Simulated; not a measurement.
# Quasiparticle gap of BiP (buckled honeycomb monolayer)

Aim: the quasiparticle gap of BiP (buckled honeycomb monolayer), starting from PBEsol.

Main program and level: unnamed code; PBEsol, then G0W0 on it, plane waves, PAW.

**1. The starting structure**

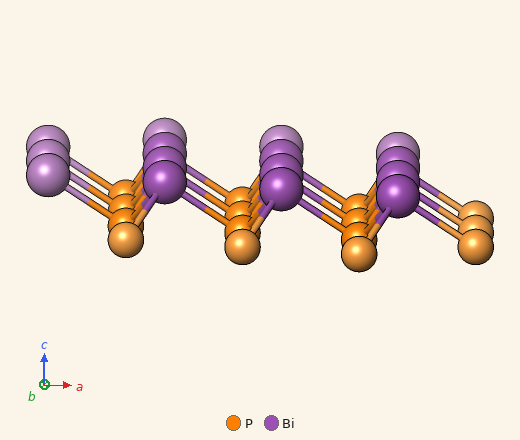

The cell as given, nearly edge on (phosphorus orange, bismuth purple). 3×3×1 cells are drawn. Some periodic images of atoms are drawn too.

The cell holds 2 atoms: 1 P and 1 Bi. Its edges and angles: a = 3.672 Å, b = 3.672 Å, c = 30.000 Å, α = 90.0°, β = 90.0°, γ = 120.0°. Vacuum lies along c.

The start is a generated structure, not a measured one. In the band run's own cell and settings the largest force is 0.06 eV/Å. Spin-orbit coupling is left out unless a step names it. The Coulomb interaction is cut off across the vacuum.

The logs state that the PAW files were generated under PBE.

**2. Relaxation**

The structure is relaxed first.

This step: DFT, PBEsol, plane waves, PAW; PAW set soft_1.

input.yaml

```yaml
crystal:
  lattice:
    - [3.6720072165, 0.0, 0.0]
    - [-1.8360036082, 3.1800515324, 0.0]
    - [0.0, 0.0, 30.0]
  atoms:
    - { symbol: P, position: [0.3333333333, 0.6666666667, 0.4767861613] }
    - { symbol: Bi, position: [0.6666666667, 0.3333333333, 0.5232138387] }
  periodic: [true, true, false]
kpoints:
  mp_grid: { grid: [6, 6, 1] }
hamiltonian:
  xc: pbesol
  pseudopotentials: { kind: paw, paw: { folder: soft_1 }, xc_functional: pbe }
scf:
  occupations: { method: fermi_dirac, width: 0.02 }
relax:
  f_tol: 0.01
  max_steps: 100
  cell: {}
```

Run with:

```sh
dft run input.yaml --threads 4 --pin off --max-ram 17510MiB --backend cpu --events-out ev --progress --plain --runs-dir out
```

Numbers of over 12 decimals in the logs are rounded to 6 here.

What it wrote:

```text
Engine: dft, aarch64-unknown-linux-gnu
Pseudopotentials: kind: paw
Pseudopotential: P, paw, valence charge 5, recommended cutoff 420 eV (normal), soft_1/P.paw
Pseudopotential: Bi, paw, valence charge 15, recommended cutoff 420 eV (normal), soft_1/Bi.paw
Functional definition: PBEsol
  exchange = pbesol_x
  correlation = pbesol_c
Crystal: 2 atoms, lattice volume = 350.315 Å³
Basis set: ecut = 420 eV, 6833 PW (Γ), exchange–correlation on 50×50×432 points (8 copies of the dense FFT grid, shifted against one another)
Bands: 14, of which v1, the nominal top of the filled ones, is band 10 counted from 1 (9 counted from 0)
Symmetry: 6 space group operations
Space group: P3m1 (ITA 156), of the structure as read, at distance tolerance 7.0e-5 Å
k-points: 7 of 36 (time reversal used)
Non-local potential: P, projectors of the file, l = 0: 2, l = 1: 2, l = 2: 1
Non-local potential: Bi, projectors of the file, l = 0: 2, l = 1: 2, l = 2: 2, l = 3: 1
PAW form: soft (Blöchl's): semilocal exchange-correlation on the pseudo side does not see the compensation charge
PAW frozen core: P, regenerated for the run's functional, and the local potential with it (the file was generated under x = pbe(κ = 0.804, μ = 0.219515), c = pbe(β = 0.066725))
PAW frozen core: Bi, regenerated for the run's functional, and the local potential with it (the file was generated under x = pbe(κ = 0.804, μ = 0.219515), c = pbe(β = 0.066725))
PAW one-centre angular grid: P, 110 points (default); XC on 64 Gauss nodes
PAW one-centre angular grid: Bi, 590 points (default); XC on 64 Gauss nodes
Initial density: superposition of atomic densities (neutral atoms: chi_scale 0, normalization atom)
Initial wavefunctions: pseudopotential atomic-orbital guess
Functional: x = pbesol(κ = 0.804, μ = 0.123457), c = pbesol(β = 0.046)
SCF iter   1: F=—  HF=-12984.062317 eV  |F-HF|=—  |Δ(HF+E_count)|=         —  Δρ=1.38e-2  dr2=2.34e0  ethr=3.10e-3  ⟨swp⟩=17.3  Hψ=1226  notcnv=0
preconditioner: auto → none  [insulator: Δε(μ)=2.022 eV  Ē_g=9.651 eV  σ=0.020 eV  W_gap=1.00  n_scr=16 (ndim 8)  ℏωp=6.3 eV  f_vac=0.789  D(μ)=0.00/eV (n_scr^D=0)  ε∞_Penn≈1.4]
SCF iter   2: F=—  HF=-12985.625973 eV  |F-HF|=—  |Δ(HF+E_count)|=    1.56e0  Δρ=2.03e-2  dr2=1.82e1  ethr=3.10e-3  ⟨swp⟩=5.3  Hψ=357  notcnv=0  recentre
SCF iter   3: F=—  HF=-12983.771968 eV  |F-HF|=—  |Δ(HF+E_count)|=    1.85e0  Δρ=7.86e-3  dr2=5.95e-1  ethr=3.10e-3  ⟨swp⟩=5.0  Hψ=429  notcnv=0
SCF iter   4: F=—  HF=-12983.676213 eV  |F-HF|=—  |Δ(HF+E_count)|=   9.58e-2  Δρ=2.13e-3  dr2=1.03e-2  ethr=2.98e-3  ⟨swp⟩=3.3  Hψ=182  notcnv=0
SCF iter   5: F=—  HF=-12983.672808 eV  |F-HF|=—  |Δ(HF+E_count)|=   3.40e-3  Δρ=3.47e-4  dr2=2.48e-4  ethr=5.13e-5  ⟨swp⟩=4.9  Hψ=280  notcnv=0
SCF iter   6: F=—  HF=-12983.672821 eV  |F-HF|=—  |Δ(HF+E_count)|=   1.32e-5  Δρ=1.18e-4  dr2=2.44e-5  ethr=1.24e-6  ⟨swp⟩=3.1  Hψ=224  notcnv=0
SCF iter   7: F=—  HF=-12983.672864 eV  |F-HF|=—  |Δ(HF+E_count)|=   4.31e-5  Δρ=2.43e-5  dr2=5.40e-6  ethr=1.22e-7  ⟨swp⟩=3.3  Hψ=206  notcnv=0
SCF iter   8: F=-12983.672863 eV  HF=-12983.672863 eV  |F-HF|=4.10e-8  |Δ(HF+E_count)|=   1.41e-6  Δρ=4.09e-6  dr2=6.67e-8  ethr=5.00e-10  ⟨swp⟩=7.3  Hψ=631  notcnv=0
SCF 1 converged in 8 iterations: F = -12983.672863 eV  dr2 = 6.67e-8
  greatest PAW one-centre occupation: 0.987 electrons in one spin orbital (limit 2), on the Bi atom at site 1 (counted from 0), in its partial waves of l = 2
relax step   1: F+E_penalty+E_count = -12983.67286312 eV  Δ(F+E_penalty+E_count) = +0.000e0 eV  max|allowed force component| = 1.720e0 eV/Å  Δτ_max = 0.0000 Å  P = +4.261 N/m  Ω = 350.315 Å³  fix = [c, alpha, beta]  reactions: c +0.000 N/m  (8 SCF iters, dr2 threshold 1.00e-7 eV, accepted)
[...]
relax step   2: F+E_penalty+E_count = -12983.71113223 eV  Δ(F+E_penalty+E_count) = -3.827e-2 eV  max|allowed force component| = 1.570e0 eV/Å  Δτ_max = 0.1331 Å  P = -0.027 N/m  Ω = 363.279 Å³  energy of the carried Pulay correction = -1.399e-4 eV  fix = [c, alpha, beta]  reactions: c -0.000 N/m  (8 SCF iters, dr2 threshold 2.00e-7 eV, accepted)
[...]
relax step   3: F+E_penalty+E_count = -12983.85278401 eV  Δ(F+E_penalty+E_count) = -1.417e-1 eV  max|allowed force component| = 1.844e-1 eV/Å  Δτ_max = 0.0799 Å  P = +0.074 N/m  Ω = 375.568 Å³  energy of the carried Pulay correction = -2.678e-4 eV  fix = [c, alpha, beta]  reactions: c +0.000 N/m  (7 SCF iters, dr2 threshold 2.00e-7 eV, accepted)
[...]
relax step   4: F+E_penalty+E_count = -12983.85510686 eV  Δ(F+E_penalty+E_count) = -2.323e-3 eV  max|allowed force component| = 1.185e-2 eV/Å  Δτ_max = 0.0115 Å  P = +0.068 N/m  Ω = 378.032 Å³  energy of the carried Pulay correction = -2.930e-4 eV  fix = [c, alpha, beta]  reactions: c +0.000 N/m  (6 SCF iters, dr2 threshold 2.00e-7 eV, accepted)
[...]
relax step   5: F+E_penalty+E_count = -12983.85515176 eV  Δ(F+E_penalty+E_count) = -4.490e-5 eV  max|allowed force component| = 4.717e-3 eV/Å  Δτ_max = 0.0002 Å  P = +0.022 N/m  Ω = 378.601 Å³  energy of the carried Pulay correction = -2.988e-4 eV  fix = [c, alpha, beta]  reactions: c +0.000 N/m  (6 SCF iters, dr2 threshold 9.01e-9 eV, accepted)
[...]
relax step   6: F+E_penalty+E_count = -12983.85554735 eV  Δ(F+E_penalty+E_count) = -3.956e-4 eV  max|allowed force component| = 4.590e-3 eV/Å  Δτ_max = 0.0000 Å  P = +0.027 N/m  Ω = 378.601 Å³  fix = [c, alpha, beta]  reactions: c +0.000 N/m  stress off target by 2.69e-2 N/m on what of the cell is left free  SCF on the basis re-selected at this cell (its energy is not comparable with the rows above)  (8 SCF iters)
basis re-selected at this cell: Δ(F+E_penalty+E_count) = -3.956e-4 eV, ΔP = +0.005 N/m vs the last step (what re-selecting the basis moved, of the pressure what is left beyond the Pulay correction that the steps carried, after the strain that the cell walked since its last selection, with what the two solves' SCF thresholds leave and, on support functions, any second-order correction that the steps lacked; it is no measure of the basis error at this ecutwfc). The dense FFT grid was sized anew with the basis: this SCF ran on 27×27×216 points, the steps before it on 25×25×216, so part of this shift can come from that change (see relax.cell in the input reference). [rest of the remark cut]
SCF converged after 8 iterations
Free energy (F): -12983.855547 eV
Harris-Foulkes:  -12983.855547 eV  (|F-HF|=9.60e-10)
Internal energy: -12983.855547 eV  (E = F + TS)
E sigma→0 (E₀):  -12983.855547 eV
Fermi energy:    -4.437584 eV
--- Per-component energies (eV) ---
  E_band       = -374.487376
  E_kinetic    = 320.847248
  E_local      = -20159.697573  (includes V_loc(G=0)·N_el)
  E_nonlocal   = 443.637744
  E_hartree    = 9757.246329
  E_xc         = -220.459971
  E_vxc        = -189.251518  (∫ρ·V_xc dr)
  E_paw        = -11053.509697  (= ΣΔE_a)
  E_vpaw       = -304.516210  (= ΣTr[D̂ρ^β])
  E_aug_tail   = 0.000203  (compensation charges beyond the density's cutoff)
  E_ewald      = 7927.944280
  E_core_change = 0.135890  (= ΣΔE_core)
  E_smearing   = -0.000000  (= −TS)
  E_closure    = -0.000000  (closes the sum)
  Σ components = -12983.855547   (vs F -12983.855547, Δ=0.00e0)
--- Forces (eV/Å), atoms counted from 1 ---
  atom   1  P      0.00000000     0.00000000    -0.00458964
  atom   2  Bi     0.00000000    -0.00000000     0.00458981
  max |Σ_I F_I| component: 1.70e-7 eV/Å
--- 2D stress c σ (N/m, compression-positive) ---
        0.026882      -0.000000       0.000000
       -0.000000       0.026882      -0.000000
        0.000000      -0.000000       0.000000
  P = ½ c Tr σ = 0.0269 N/m
--- Relaxed structure (5 steps of the walk, 5 accepted, 1 SCFs on fresh bases) ---
  F+E_penalty+E_count = -12983.85554735 eV   max|allowed force component| = 4.590e-3 eV/Å   (the final SCF, on the basis selected at the relaxed cell)
  cell:  # Å, volume = 378.6008 Å³
    - [3.817375, -3.001024137518923e-11, 0]
    - [-1.908687, 3.305944, 0]
    - [0, 0, 30.0]
  atoms:
    - { symbol: P, position: [0.333333, 0.666667, 0.475400] }
    - { symbol: Bi, position: [0.666667, 0.333333, 0.524600] }
```

Wall time 6.8 s (4 threads of Arm Neoverse V1, shared host); peak memory 0.53 GiB; 24 s of CPU time.

Relaxation path:

```csv
step,energy less that of the first step (eV),largest force component (eV/Å),volume (Å³)
1,0.0000,1.7200,350.32
2,-0.0383,1.5697,363.28
3,-0.1799,0.1844,375.57
4,-0.1822,0.0119,378.03
5,-0.1823,0.0047,378.60
6*,-0.1827,0.0046,378.60
```

Relaxation steps marked * repeat the geometry before them on a plane-wave basis chosen anew for their cell, so energy and pressure can jump there.

Forces are held to the 6 operations that the run works with; a distortion that breaks them can't arise in this run.

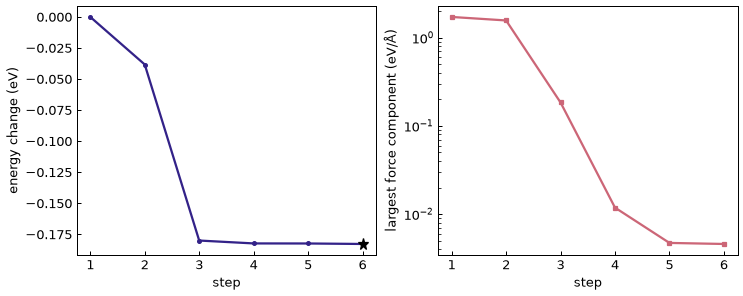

Energy and largest force along the relaxation. Stars mark steps on a basis chosen anew.

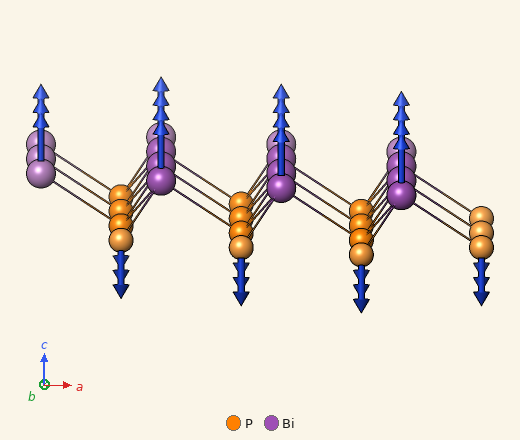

Displacements in the relaxation, exaggerated, measured against the changing cell; the longest in the cell stands for 0.04 Å. 3×3×1 cells are drawn. Some periodic images of atoms are drawn too.

```csv
cell as run,before,after,change
a (Å),3.672,3.817,+4.0 %
b (Å),3.672,3.817,+4.0 %
```

The atoms that moved most (Å, along periodic axes as changes of fractional coordinates times the final cell, across vacuum about the mean position):

```
atom     dx     dy      dz  length
  P1  0.000  0.000  -0.042   0.042
 Bi2  0.000  0.000   0.042   0.042
```

Final coordinates:

```xyz
2
Lattice="3.8174 0.0000 0.0000 -1.9087 3.3059 0.0000 0.0000 0.0000 30.0000" Properties=species:S:1:pos:R:3
P     0.0000    2.2040   14.2620
Bi    1.9087    1.1020   15.7380
```

**3. Bands along the symmetry lines**

Levels along a band path and on the mesh show where this functional puts the band edges.

The cell differs from the one that the last finished run ended in (c 30.000 → 26.200 Å).

input.yaml

```yaml
crystal:
  lattice:
    - [3.8173747469, 0.0, 0.0]
    - [-1.9086873734, 3.3059435066, 0.0]
    - [0.0, 0.0, 26.2]
  atoms:
    - { symbol: P, position: [0.3333333333, 0.6666666667, 0.4718319318] }
    - { symbol: Bi, position: [0.6666666667, 0.3333333333, 0.5281680682] }
  periodic: [true, true, false]
kpoints:
  mp_grid: { grid: [6, 6, 1] }
  band_path:
    path:
      - [0, 0, 0]
      - [0.5, 0, 0]
      - [0.3333333333333, 0.3333333333333, 0]
      - [0, 0, 0]
    npoints: 10
hamiltonian:
  xc: pbesol
  pseudopotentials: { kind: paw, paw: { folder: soft_1 }, xc_functional: pbe }
scf:
  occupations: { method: fermi_dirac, width: 0.02 }
  n_extra_bands: 4
output:
  eigenvalues: true
  forces: true
  stress: true
  write_density: true
  write_potential: true
  elf: true
  volumetric_format: npy
```

What it wrote:

```text
[...]
Crystal: 2 atoms, lattice volume = 330.645 Å³
Basis set: ecut = 420 eV, 6459 PW (Γ), exchange–correlation on 54×54×360 points (8 copies of the dense FFT grid, shifted against one another)
Bands: 14, of which v1, the nominal top of the filled ones, is band 10 counted from 1 (9 counted from 0)
Symmetry: 6 space group operations
[...]
k-points: 7 of 36 (time reversal used)
[...]
SCF iter   1: F=—  HF=-12984.241106 eV  |F-HF|=—  |Δ(HF+E_count)|=         —  Δρ=1.37e-2  dr2=2.68e0  ethr=3.10e-3  ⟨swp⟩=16.0  Hψ=1130  notcnv=0
[...]
SCF iter  10: F=-12983.855551 eV  HF=-12983.855551 eV  |F-HF|=3.97e-10  |Δ(HF+E_count)|=   8.46e-8  Δρ=1.20e-6  dr2=5.60e-9  ethr=5.00e-10  ⟨swp⟩=18.9  Hψ=1036  notcnv=0
SCF 1 converged in 10 iterations: F = -12983.855551 eV  dr2 = 5.60e-9
[...]
NSCF: frozen V_eff on 31 k-points
SCF converged after 10 iterations
Free energy (F): -12983.855551 eV
[...]
Internal energy: -12983.855551 eV  (E = F + TS)
E sigma→0 (E₀):  -12983.855551 eV
Fermi energy:    -4.437495 eV
[...]
--- Forces (eV/Å), atoms counted from 1 ---
  atom   1  P     -0.00000000     0.00000000    -0.00460116
  atom   2  Bi     0.00000000    -0.00000000     0.00458215
  max |Σ_I F_I| component: 1.90e-5 eV/Å
--- 2D stress c σ (N/m, compression-positive) ---
        0.026894      -0.000000       0.000000
       -0.000000       0.026894       0.000000
        0.000000       0.000000       0.000000
  P = ½ c Tr σ = 0.0269 N/m
--- Band table (eV; the first three rows and the last of 7) ---
  k-point 0: bands = [... 6 lower, -12.2112, -5.6716, -5.1461, -5.1461, -3.6379, -1.5156, -1.5156, -0.9890]
  k-point 1: bands = [... 6 lower, -12.2253, -7.0697, -5.6881, -5.5537, -3.1406, -1.6061 (-1.6061°), -1.0692, -0.5139]
  k-point 2: bands = [... 6 lower, -12.8427, -8.4218, -6.4661, -5.9054, -3.7068, -1.6401, -0.8085, 0.3261]
  k-point 6: bands = [... 6 lower, -14.2202, -9.0407, -7.0375, -6.9423, -3.3567, -1.4356, -0.6862, 2.1034]
  ° read free of the cell's end (the report's vacuum.weakly_bound_levels)
```

Wall time 3.1 s (4 threads); peak memory 0.52 GiB; 11 s of CPU time.

The column dr2 measures how far the density is from self-consistency, as an energy; F and HF (Harris–Foulkes) agree once it is small.

Numbers from this step:

```
filled bands                    : 10
gap                             : 1.429 eV
valence top at                  : Γ
conduction bottom at            : k = (0.300, 0.000, 0.000)
least direct gap                : 1.508 eV
cell height                     : 26.2 Å
thickness between outer atoms   : 1.476 Å
ionisation potential (top face) : 4.450 eV
electron affinity (top face)    : 3.021 eV
```

Over mesh and path the gap is 1.429 eV, from k = Γ to k = (0.300, 0.000, 0.000). The least direct gap found is 1.508 eV, at k = Γ. On the 6×6×1 mesh alone the same run gives 1.439 eV, so that mesh misses an edge of PBEsol: 1.439 − 1.429 = +0.010 eV.

The electronic bands at the labelled points (eV, zero at the top of the highest nominally filled band):

| point | band 7 | band 8 | band 9 | band 10 | band 11 | band 12 | band 13 | band 14 |
| --- | --- | --- | --- | --- | --- | --- | --- | --- |
| Γ | -7.07 | -0.53 | 0.00 | 0.00 | 1.51 | 3.63 | 3.63 | 4.16 |
| M | -8.68 | -3.21 | -1.63 | -1.48 | 1.75 | 2.97 | 4.30 | 5.73 |
| K | -9.07 | -3.89 | -1.89 | -1.80 | 1.79 | 3.71 | 4.46 | 7.25 |
| Γ | -7.07 | -0.53 | 0.00 | 0.00 | 1.51 | 3.63 | 3.63 | 4.16 |

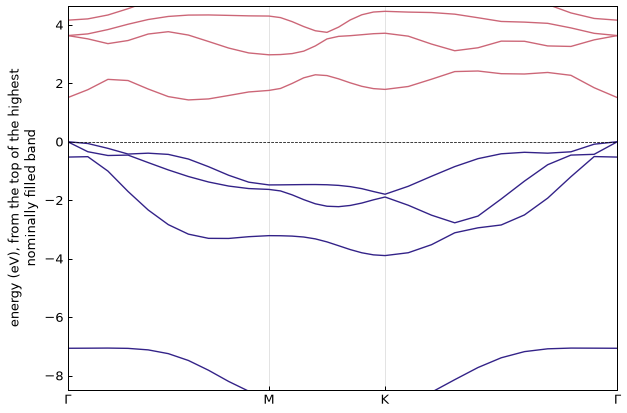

Electronic bands along the path; lines of filled and empty bands in two colours.

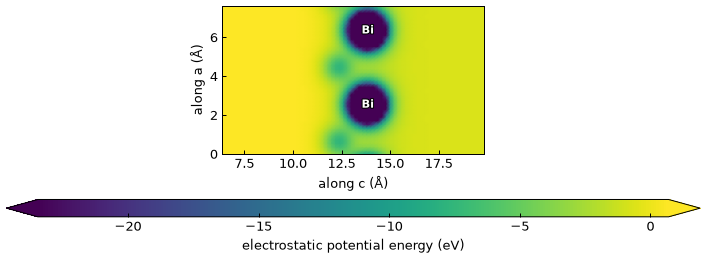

Electrostatic potential energy in the ca plane at fractional y = 0.333, with atoms of Bi within 0.2 Å of it. With pseudopotentials it is smooth inside the atoms' cores, unlike the true potential. The far vacuum is left out of the map.

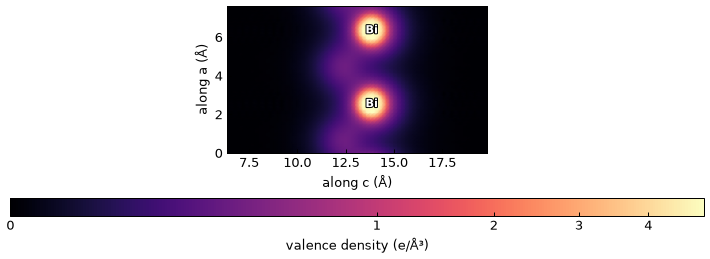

Valence density in the ca plane at fractional y = 0.333, with atoms of Bi within 0.2 Å of it. It is the smooth field of the valence electrons, not physical close to the nuclei. The colour scale is stretched toward low values. The far vacuum is left out of the map.

[end of part 1 of 2]

[Paths, hosts, dates, memory and timing lines, banners, echoed tables and standing remarks are left out of the program output.]

[Logs are printed without paths, hosts, clocks, repeated set-up lines and the standing remarks that a program may print on its own settings, such as how far it seeks lower states.]

[Runs of the session that timed out or met a known fault of the program may be left out.]

[Cells called generated may have been cut or substituted from an entry of the Crystallography Open Database or the Materials Project.]

[Hosts, paths, dates, database ids (printed as entryN), source tags and the programs' standing remarks are cut or masked in the printed files.]
